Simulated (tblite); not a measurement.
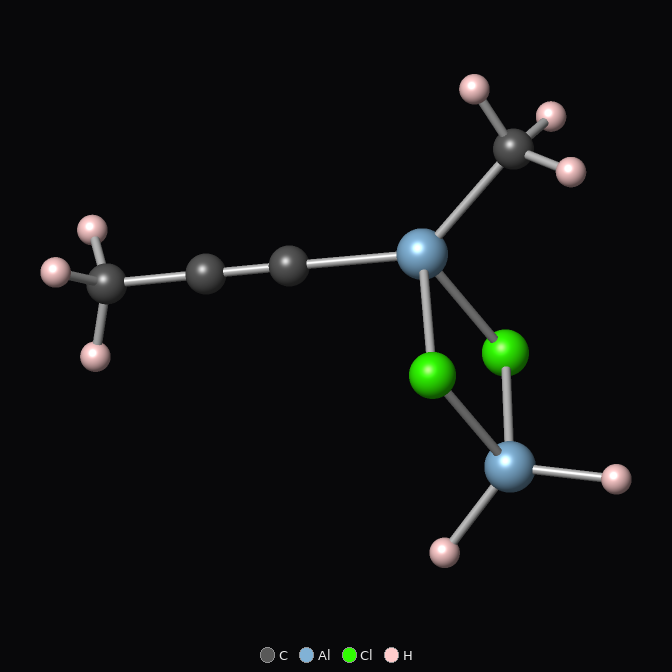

The picture comes from a calculation with tblite.

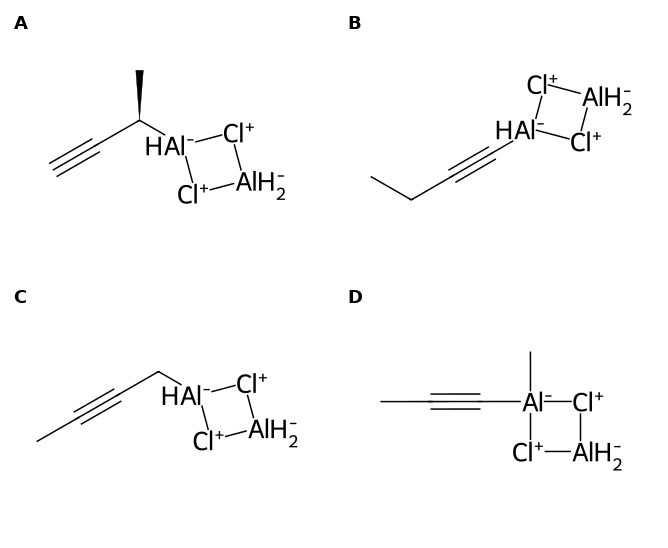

**The first picture shows one of the molecules drawn in the second. Which?**

D, `CC#[C][Al-]1([CH3])[Cl+][AlH2-][Cl+]1`.

Run times: 4 timed runs behind this (inputs of 16 atoms) took 1.4 to 1.5 s of wall time each, on one thread of Arm Neoverse N1. The hosts were shared with other jobs.
